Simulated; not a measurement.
# FH5OSi2: molecular dynamics

Aim: follow the molecule's vibrations and see whether its bonds hold. The start is relaxed first. Runs: 166 steps of 1 fs under a Langevin thermostat at 2000 K; 166 steps of 0.5 fs under a Langevin thermostat at 300 K; 166 steps of 0.5 fs at constant energy (fourth-order Milne integrator), with velocities drawn for 400 K. SMILES of the start: O[Si@@H](F)[SiH3].

Method: RKS B3LYP-D4/6-31G.

### Step 1. The structure to begin with

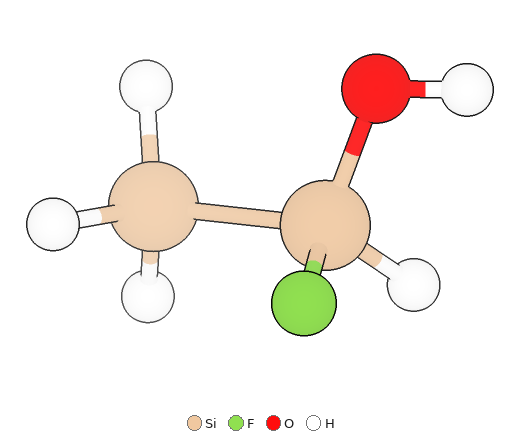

Start, viewed from a chosen angle; silicon light orange, fluorine green, oxygen red, hydrogen white.

Coordinates:

```xyz
9

Si    0.0000    0.0000    0.0000
F     0.0000    0.0000    1.5900
O     1.5842    0.0000   -0.5594
H     1.9006   -0.9521   -0.6761
Si   -1.0456    1.8115   -0.7393
H    -2.4302    1.4780   -1.0607
H    -1.0215    2.8436    0.2931
H    -0.3743    2.3069   -1.9374
H    -0.6877   -1.1914   -0.4862
```

### Step 2. Relaxing the start

input.yaml

```yaml
crystal:
  periodic: [false, false, false]
  atoms:
    - { symbol: Si, position_ang: [0.0, 0.0, 0.0] }
    - { symbol: F, position_ang: [0.0, 0.0, 1.59] }
    - { symbol: O, position_ang: [1.5842, 0.0, -0.5594] }
    - { symbol: H, position_ang: [1.9006, -0.9521, -0.6761] }
    - { symbol: Si, position_ang: [-1.0456, 1.8115, -0.7393] }
    - { symbol: H, position_ang: [-2.4302, 1.478, -1.0607] }
    - { symbol: H, position_ang: [-1.0215, 2.8436, 0.2931] }
    - { symbol: H, position_ang: [-0.3743, 2.3069, -1.9374] }
    - { symbol: H, position_ang: [-0.6877, -1.1914, -0.4862] }
basis:
  gaussian: { orbitals: "6-31G" }
hamiltonian:
  xc: b3lyp
  dispersion: d4
relax:
  f_tol: 0.02
  max_steps: 40
```

On the command line:

```console
dft run input.yaml --threads 1 --pin off --max-ram 2048MiB --backend cpu --events-out ev --progress --plain --runs-dir out
```

Standard output, cut to the lines that bear on the results:

```text
Warning: RAYON_NUM_THREADS=1 ignored (pool sized by the plan → 1); use --threads N
[...]
Functional definition: B3LYP
[...]
650 factors; integrals over basis functions are off by at most 1.7e-4 eV
[...]
mean field -20599.11128499 eV, -757.0033771442 hartree, gradient 1.6e-5 eV, S^2 0.000000; 0 other end points of the search recorded, 0 dependent functions left out
[...]
reference -20599.11153642 eV, -757.0033863843 hartree; 25, 25 occupied and 29, 29 virtual orbitals, 650 factors
relax step   1: F+E_penalty+E_count = -20599.39718595 eV  Δ(F+E_penalty+E_count) = +0.000e0 eV  max|allowed force component| = 4.202e0 eV/Å  Δτ_max = 0.0000 Å  (25 SCF iters, accepted)
[...]
relax step   4: F+E_penalty+E_count = -20599.98428219 eV  Δ(F+E_penalty+E_count) = +1.634e-2 eV  max|allowed force component| = 6.162e-1 eV/Å  Δτ_max = 0.2000 Å  (28 SCF iters, rejected (line search))
[...]
relax step   7: F+E_penalty+E_count = -20600.04286290 eV  Δ(F+E_penalty+E_count) = -5.301e-3 eV  max|allowed force component| = 4.570e-1 eV/Å  Δτ_max = 0.1463 Å  (26 SCF iters, accepted)
[...]
relax step  10: F+E_penalty+E_count = -20600.05806198 eV  Δ(F+E_penalty+E_count) = -3.429e-3 eV  max|allowed force component| = 1.576e-1 eV/Å  Δτ_max = 0.0686 Å  (28 SCF iters, accepted)
[...]
relax step  12: F+E_penalty+E_count = -20600.06117569 eV  Δ(F+E_penalty+E_count) = -8.926e-5 eV  max|allowed force component| = 3.408e-2 eV/Å  Δτ_max = 0.0287 Å  (29 SCF iters, accepted)
[...]
relax step  13: F+E_penalty+E_count = -20600.06155221 eV  Δ(F+E_penalty+E_count) = -3.765e-4 eV  max|allowed force component| = 1.666e-2 eV/Å  Δτ_max = 0.0224 Å  (23 SCF iters, accepted)
650 factors; integrals over basis functions are off by at most 1.7e-4 eV
mean field -20599.78325251 eV, -757.0280714953 hartree, gradient 1.8e-5 eV, S^2 0.000000; 1 other end points of the search recorded, 0 dependent functions left out
[...]
reference -20599.78351165 eV, -757.0280810186 hartree; 25, 25 occupied and 29, 29 virtual orbitals, 650 factors
Total energy: -20600.06181135 eV, -757.0383083439 hartree
Atom 0 at    -0.084389    -0.144867    -0.120077 Å, force     0.008228     0.010303    -0.007484 eV/Å
Atom 1 at    -0.326473    -0.408119     1.550526 Å, force    -0.000591    -0.001686    -0.004191 eV/Å
Atom 2 at     1.591809     0.056016    -0.424180 Å, force     0.004928    -0.000823    -0.003023 eV/Å
Atom 3 at     2.280921    -0.606110    -0.253717 Å, force    -0.016660     0.004259     0.003741 eV/Å
Atom 4 at    -1.071365     1.882052    -0.777214 Å, force     0.004938    -0.013829     0.007607 eV/Å
Atom 5 at    -2.550472     1.815640    -0.530868 Å, force     0.003974     0.007703    -0.000654 eV/Å
Atom 6 at    -0.477427     3.015365     0.000760 Å, force    -0.005366    -0.001632    -0.005175 eV/Å
Atom 7 at    -0.827514     2.081971    -2.243622 Å, force    -0.000499    -0.002749     0.007009 eV/Å
Atom 8 at    -0.609590    -1.395448    -0.777609 Å, force     0.001047    -0.001546     0.002170 eV/Å
Dipole moment:     0.023153    -0.163877    -0.346843 e Å
```

Wall time 38 s (1 thread of Arm Neoverse V1, shared host); peak memory 0.13 GiB.

Relaxation path:

```csv
step,energy from step 1 (eV),largest force component (eV/Å)
1,0.0000,4.2022
2,-0.4770,2.1768
3,-0.6034,0.5591
4x,-0.5871,0.6162
5,-0.6298,0.2270
6,-0.6404,0.0393
7,-0.6457,0.4570
8,-0.6518,0.1312
9,-0.6574,0.2763
10,-0.6609,0.1576
11,-0.6639,0.0253
12,-0.6640,0.0341
13,-0.6644,0.0167
```

Step 1 is the start. 1 step was tried and not accepted (marked x).

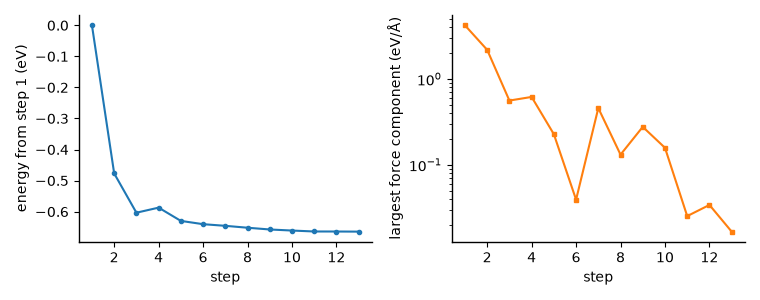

Energy and largest force along the relaxation.

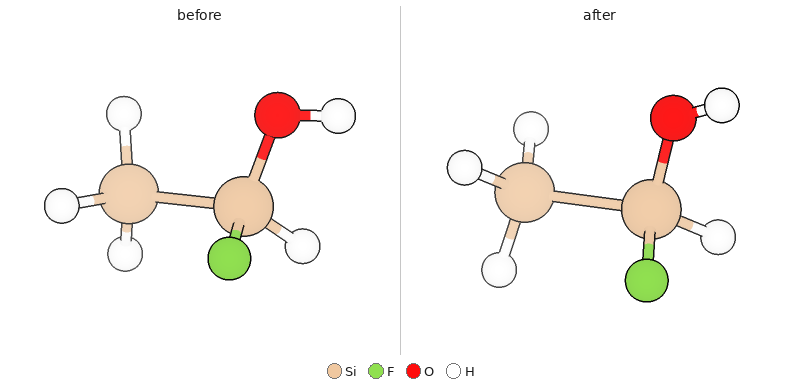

Before and after, at one scale.

After: Bond lengths: Si1–F2 1.708 Å, Si1–O3 1.715 Å, O3–H4 0.971 Å, Si1–Si5 2.348 Å, Si5–H6 1.501 Å, Si5–H7 1.497 Å, Si5–H8 1.500 Å, Si1–H9 1.507 Å. Angles: F2–Si1–O3 109.3°, F2–Si1–Si5 110.3°, F2–Si1–H9 104.4°, O3–Si1–Si5 105.1°, O3–Si1–H9 111.1°, Si5–Si1–H9 116.6°, Si1–O3–H4 125.6°, Si1–Si5–H6 109.3°, Si1–Si5–H7 109.9°, Si1–Si5–H8 108.7°, H6–Si5–H7 109.8°, H6–Si5–H8 109.1°, H7–Si5–H8 110.0°.

### Step 3. Run 1

166 steps of 1 fs under a Langevin thermostat at 2000 K, from the relaxed start.

input.yaml

```yaml
crystal:
  periodic: [false, false, false]
  atoms:
    - { symbol: Si, position_ang: [-0.084389, -0.144867, -0.120077] }
    - { symbol: F, position_ang: [-0.326473, -0.408119, 1.550526] }
    - { symbol: O, position_ang: [1.591809, 0.056016, -0.42418] }
    - { symbol: H, position_ang: [2.280921, -0.60611, -0.253717] }
    - { symbol: Si, position_ang: [-1.071365, 1.882052, -0.777214] }
    - { symbol: H, position_ang: [-2.550472, 1.81564, -0.530868] }
    - { symbol: H, position_ang: [-0.477427, 3.015365, 0.00076] }
    - { symbol: H, position_ang: [-0.827514, 2.081971, -2.243622] }
    - { symbol: H, position_ang: [-0.60959, -1.395448, -0.777609] }
basis:
  gaussian: { orbitals: "6-31G" }
hamiltonian:
  xc: b3lyp
  dispersion: d4
md:
  timestep: 1.0
  n_steps: 166
  ensemble: nvt_langevin
  temperature: 2000.0
  initial_velocities: maxwell_boltzmann
  seed: 329081
  friction: 0.02
```

On the command line:

```console
dft run input.yaml --threads 1 --pin off --max-ram 2048MiB --backend cpu --events-out ev --progress --plain --runs-dir out
```

Standard output, cut to the lines that bear on the results:

```text
Warning: RAYON_NUM_THREADS=1 ignored (pool sized by the plan → 1); use --threads N
[...]
[... 1 set-up line as earlier in the session ...]
[...]
648 factors; integrals over basis functions are off by at most 1.7e-4 eV
[...]
mean field -20599.78319470 eV, -757.0280693706 hartree, gradient 1.2e-5 eV, S^2 0.000000; 0 other end points of the search recorded, 0 dependent functions left out
[...]
reference -20599.78345304 eV, -757.0280788643 hartree; 25, 25 occupied and 29, 29 virtual orbitals, 648 factors
md step     0: t =     0.00 fs  T =  1777.8 K  F+E_penalty+E_count = -20600.06149438 eV  E_kin = 2.068160 eV  (25 SCF iters)
[...]
md step    21: t =    21.00 fs  T =  2601.5 K  F+E_penalty+E_count = -20599.53660126 eV  E_kin = 3.026478 eV  (28 SCF iters, 5 dispersion substeps)
[...]
md step    42: t =    42.00 fs  T =  1548.8 K  F+E_penalty+E_count = -20598.55964994 eV  E_kin = 1.801825 eV  (29 SCF iters, 5 dispersion substeps)
[...]
md step    63: t =    63.00 fs  T =  1301.4 K  F+E_penalty+E_count = -20598.87313307 eV  E_kin = 1.513918 eV  (29 SCF iters, 5 dispersion substeps)
[...]
md step    82: t =    82.00 fs  T =  1528.8 K  F+E_penalty+E_count = -20598.67476058 eV  E_kin = 1.778522 eV  (29 SCF iters, 5 dispersion substeps)
md step    83: t =    83.00 fs  T =  1428.2 K  F+E_penalty+E_count = -20598.63459871 eV  E_kin = 1.661452 eV  (29 SCF iters, 5 dispersion substeps)
```

### Step 4. The log goes on: dynamics from the start

Output, continued, cut to the lines that bear on the results:

```text
md step    84: t =    84.00 fs  T =  1566.4 K  F+E_penalty+E_count = -20598.65830758 eV  E_kin = 1.822254 eV  (30 SCF iters, 5 dispersion substeps)
[...]
md step   104: t =   104.00 fs  T =  2463.1 K  F+E_penalty+E_count = -20598.63459739 eV  E_kin = 2.865450 eV  (29 SCF iters, 5 dispersion substeps)
[...]
md step   124: t =   124.00 fs  T =  3089.4 K  F+E_penalty+E_count = -20597.95705195 eV  E_kin = 3.594058 eV  (29 SCF iters, 5 dispersion substeps)
[...]
md step   144: t =   144.00 fs  T =  2946.6 K  F+E_penalty+E_count = -20598.42044501 eV  E_kin = 3.427881 eV  (28 SCF iters, 7 dispersion substeps)
[...]
md step   164: t =   164.00 fs  T =  1814.4 K  F+E_penalty+E_count = -20597.88032849 eV  E_kin = 2.110783 eV  (25 SCF iters, 7 dispersion substeps)
[...]
Total energy: -20597.86346429 eV, -756.9575205795 hartree
Atom 0 at    -0.468165     0.057686    -0.333501 Å, force    -3.375484     2.612476    -0.578025 eV/Å
Atom 1 at    -1.349968    -0.859970     0.847715 Å, force     0.786455     0.245678    -0.256076 eV/Å
Atom 2 at     1.060572    -0.545673    -0.647028 Å, force     0.880749    -3.797125     0.403933 eV/Å
Atom 3 at     1.022889    -1.585575    -0.554670 Å, force     0.879347     2.120555    -0.472745 eV/Å
Atom 4 at    -0.252803     2.610749    -0.464614 Å, force    -1.274588    -3.402788    -1.358679 eV/Å
Atom 5 at    -0.522854     1.941180    -2.004573 Å, force     1.552745     1.547261     0.820874 eV/Å
Atom 6 at    -1.729432     2.807309    -0.544246 Å, force    -0.240574     0.839487     0.893117 eV/Å
Atom 7 at     0.734792     3.443812     0.337565 Å, force    -0.275964    -0.076842    -0.711554 eV/Å
Atom 8 at    -1.498986    -0.048453    -1.622433 Å, force     1.067314    -0.088703     1.259155 eV/Å
Dipole moment:     0.210379     0.233010    -0.059975 e Å
```

Wall time 7.3 min (1 thread of Arm Neoverse V1, shared host); peak memory 0.11 GiB.

### Step 5. The trajectory

The trajectory, every 9 steps (energies from step 0):

```csv
time (fs),T (K),potential energy change (meV/atom)
0.0,1778,0.0
9.0,1086,107.7
18.0,1790,124.5
27.0,1699,237.5
36.0,1857,141.1
45.0,1841,135.7
54.0,1327,174.2
63.0,1301,132.0
72.0,1470,109.1
81.0,1711,144.7
90.0,1760,188.0
99.0,1804,253.4
108.0,1649,277.7
117.0,1583,324.8
126.0,3565,198.0
135.0,2507,282.5
144.0,2947,182.3
153.0,1601,233.1
162.0,1929,204.8
166.0,1862,244.3
```

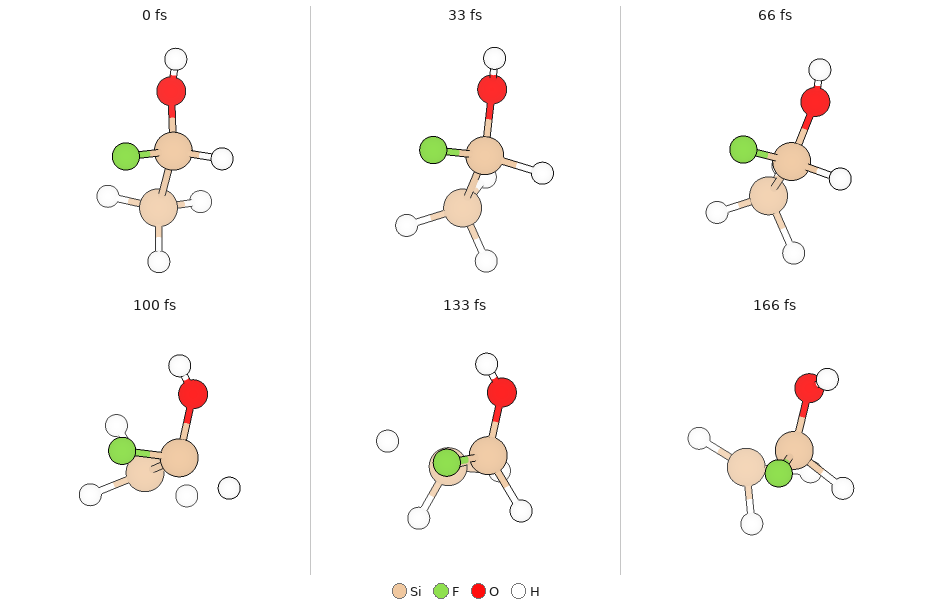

Six frames of the run, seen from a free direction. Sticks join atoms within a bonding distance in each frame.

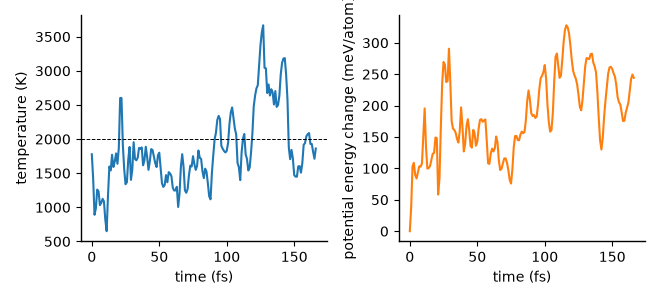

Time series of the run, each on its own scale. The dashed line is the set temperature.

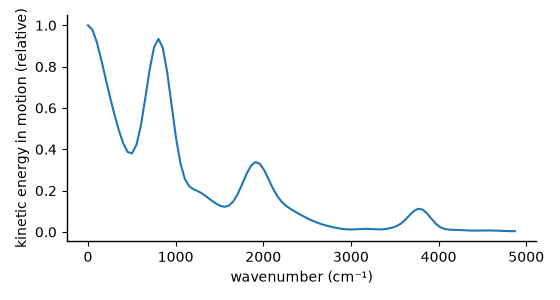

Power spectrum of the mass-weighted velocities; a run of 166 fs resolves no finer than about 400 cm⁻¹.

Maxima of the velocity power spectrum (cm⁻¹, relative height; resolution about 400 cm⁻¹): 800 (93), 1910 (34).

### Step 6. Frames from the trajectory

Positions (Å) and forces (eV/Å):

```xyz
9
time_fs=21.0 T=2602 dE=0.5249
Si   -0.224   -0.160   -0.158    1.285    0.957    1.117
F    -0.191   -0.463    1.600   -0.481    0.218   -1.596
O     1.483   -0.048   -0.525   -2.131    2.160   -0.756
H     2.007   -0.741   -0.205    1.944   -2.030    0.839
Si   -1.103    2.085   -0.827   -0.525   -0.876    0.070
H    -2.603    1.842   -1.062    0.513    0.239    0.110
H    -0.875    3.271    0.068   -0.023   -0.373    0.319
H    -0.471    2.509   -2.107    0.099   -0.272   -0.252
H    -0.592   -1.440   -0.850   -0.682   -0.023    0.151
9
time_fs=42.0 T=1549 dE=1.5018
Si   -0.267   -0.086   -0.171   -0.766    0.729   -2.609
F    -0.271   -0.371    1.467    0.017   -0.299    1.240
O     1.407   -0.259   -0.757    1.503   -2.362    1.104
H     2.165   -1.004   -0.471   -3.146    2.522   -0.848
Si   -1.013    2.244   -0.800    1.901   -1.625    2.683
H    -2.092    2.234   -1.698   -2.113   -0.163   -0.684
H    -1.203    2.768    0.710    0.222    0.231   -1.712
H     0.021    2.508   -1.816    0.838    0.883    0.235
H    -1.499   -0.952   -0.798    1.544    0.085    0.592
9
time_fs=62.0 T=1248 dE=1.1429
Si   -0.364    0.074   -0.219   -0.189   -4.325   -1.067
F    -0.221   -0.297    1.415   -0.174    0.397    0.928
O     1.103   -0.359   -0.909    2.168   -0.104   -0.513
H     1.925   -0.915   -0.851   -1.677    0.859    0.180
Si   -0.815    2.217   -0.832    1.257    1.730   -0.450
H    -2.200    2.250   -1.239   -0.925   -0.031   -0.888
H    -0.885    3.198    0.268    0.177    0.041    0.752
H     0.291    2.895   -1.744   -1.030   -0.884    0.381
H    -1.228   -1.368   -0.765    0.393    2.318    0.677
9
time_fs=83.0 T=1428 dE=1.4269
Si   -0.554   -0.066   -0.296   -1.188    2.140   -0.394
F    -0.351   -0.066    1.361    0.401   -0.624    1.487
O     1.090   -0.279   -0.941   -2.124    0.041   -0.296
H     1.598   -0.940   -0.491    1.275   -1.312    0.471
Si   -0.604    2.299   -0.742   -1.941   -1.197   -1.219
H    -1.810    2.310   -1.854    1.174    0.509    1.072
H    -1.026    3.050    0.543    0.496   -0.144   -0.789
H     0.700    2.387   -1.482   -0.041    0.693    0.289
H    -2.072   -0.760   -0.330    1.947   -0.105   -0.621
9
time_fs=104.0 T=2463 dE=1.4269
Si   -0.669   -0.012   -0.441    2.424   -2.047    1.410
F    -0.477    0.082    1.307   -0.988   -0.356   -0.526
O     0.976   -0.441   -0.793    1.860   -0.874    0.619
H     1.729   -0.798   -0.191   -2.107    0.901   -1.308
Si   -0.403    2.223   -0.737    0.783    2.628   -2.491
H    -0.584    2.859   -2.201   -0.330   -0.807    1.133
H    -1.033    3.087    0.232   -1.241    0.366    0.691
H     0.980    2.837   -0.520    0.073   -1.059    0.083
H    -1.349   -1.333   -0.938   -0.474    1.248    0.389
9
time_fs=124.0 T=3089 dE=2.1044
Si   -0.625    0.023   -0.499   -1.160    0.053    1.050
F    -0.767   -0.226    1.262    0.024    0.150   -1.356
O     0.954   -0.532   -0.800    0.183   -0.131   -0.782
H     1.350   -0.852    0.002    1.235   -0.842    0.915
Si   -0.297    2.364   -0.723   -2.183   -1.672    2.203
H    -0.505    2.525   -2.036    0.810    0.714   -4.050
H    -1.728    2.617   -0.423   -0.046    0.832    1.291
H     0.762    1.889    0.107    1.358    1.053    0.821
H    -1.631   -0.880   -1.126   -0.223   -0.158   -0.093
9
time_fs=145.0 T=2581 dE=1.8697
Si   -0.656    0.043   -0.411    2.913   -1.611   -2.252
F    -1.186   -0.675    0.992   -0.589    0.026    1.029
O     0.975   -0.629   -0.676   -4.262    2.534   -0.979
H     1.736   -1.082   -0.429    1.741   -1.249    1.051
Si   -0.373    2.370   -0.626   -0.780    3.066   -2.172
H     0.199    2.977   -2.126   -1.193   -1.613    0.811
H    -1.675    3.317   -0.458    0.782   -1.290   -0.116
H     0.605    3.434   -0.315    0.825   -0.343    1.703
H    -1.573   -0.495   -1.575    0.564    0.479    0.924
9
time_fs=166.0 T=1862 dE=2.1983
Si   -0.468    0.058   -0.334   -3.376    2.612   -0.578
F    -1.350   -0.860    0.848    0.786    0.246   -0.256
O     1.061   -0.546   -0.647    0.881   -3.797    0.404
H     1.023   -1.586   -0.555    0.879    2.121   -0.473
Si   -0.253    2.611   -0.465   -1.275   -3.403   -1.359
H    -0.523    1.941   -2.005    1.553    1.547    0.821
H    -1.729    2.807   -0.544   -0.241    0.840    0.893
H     0.735    3.444    0.338   -0.276   -0.077   -0.712
H    -1.499   -0.049   -1.622    1.067   -0.089    1.259
```

On run 1: Against a set 2000 K the second half averages 2144 K with a spread of 577 K. The bonding pattern survives the run.

### Step 7. Run 2

166 steps of 0.5 fs under a Langevin thermostat at 300 K, starting from the last frame of an earlier run, with new velocities.

input.yaml

```yaml
crystal:
  periodic: [false, false, false]
  atoms:
    - { symbol: Si, position_ang: [-0.468165, 0.057686, -0.333501] }
    - { symbol: F, position_ang: [-1.349968, -0.85997, 0.847715] }
    - { symbol: O, position_ang: [1.060572, -0.545673, -0.647028] }
    - { symbol: H, position_ang: [1.022889, -1.585575, -0.55467] }
    - { symbol: Si, position_ang: [-0.252803, 2.610749, -0.464614] }
    - { symbol: H, position_ang: [-0.522854, 1.94118, -2.004573] }
    - { symbol: H, position_ang: [-1.729432, 2.807309, -0.544246] }
    - { symbol: H, position_ang: [0.734792, 3.443812, 0.337565] }
    - { symbol: H, position_ang: [-1.498986, -0.048453, -1.622433] }
basis:
  gaussian: { orbitals: "6-31G" }
hamiltonian:
  xc: b3lyp
  dispersion: d4
md:
  timestep: 0.5
  n_steps: 166
  ensemble: nvt_langevin
  temperature: 300.0
  initial_velocities: maxwell_boltzmann
  seed: 377170
  friction: 0.05
```

On the command line:

```console
dft run input.yaml --threads 1 --pin off --max-ram 2048MiB --backend cpu --events-out ev --progress --plain --runs-dir out
```

Standard output, cut to the lines that bear on the results:

```text
Warning: RAYON_NUM_THREADS=1 ignored (pool sized by the plan → 1); use --threads N
[...]
[... 1 set-up line as earlier in the session ...]
[...]
649 factors; integrals over basis functions are off by at most 1.8e-4 eV
[...]
mean field -20597.56360636 eV, -756.9465010036 hartree, gradient 2.3e-5 eV, S^2 0.000000; 0 other end points of the search recorded, 0 dependent functions left out
[...]
reference -20597.56386428 eV, -756.9465104821 hartree; 25, 25 occupied and 29, 29 virtual orbitals, 649 factors
md step     0: t =     0.00 fs  T =   266.7 K  F+E_penalty+E_count = -20597.86324891 eV  E_kin = 0.310224 eV  (27 SCF iters)
[...]
md step    21: t =    10.50 fs  T =  1158.5 K  F+E_penalty+E_count = -20599.12635954 eV  E_kin = 1.347738 eV  (28 SCF iters, 3 dispersion substeps)
[...]
md step    42: t =    21.00 fs  T =   691.9 K  F+E_penalty+E_count = -20598.95051417 eV  E_kin = 0.804963 eV  (30 SCF iters, 3 dispersion substeps)
[...]
md step    63: t =    31.50 fs  T =   519.6 K  F+E_penalty+E_count = -20599.07784130 eV  E_kin = 0.604442 eV  (28 SCF iters, 3 dispersion substeps)
[...]
md step    82: t =    41.00 fs  T =   732.7 K  F+E_penalty+E_count = -20599.54884582 eV  E_kin = 0.852336 eV  (30 SCF iters, 3 dispersion substeps)
md step    83: t =    41.50 fs  T =   768.5 K  F+E_penalty+E_count = -20599.60517659 eV  E_kin = 0.893987 eV  (30 SCF iters, 3 dispersion substeps)
```

(Continued in part 2 of 2.)
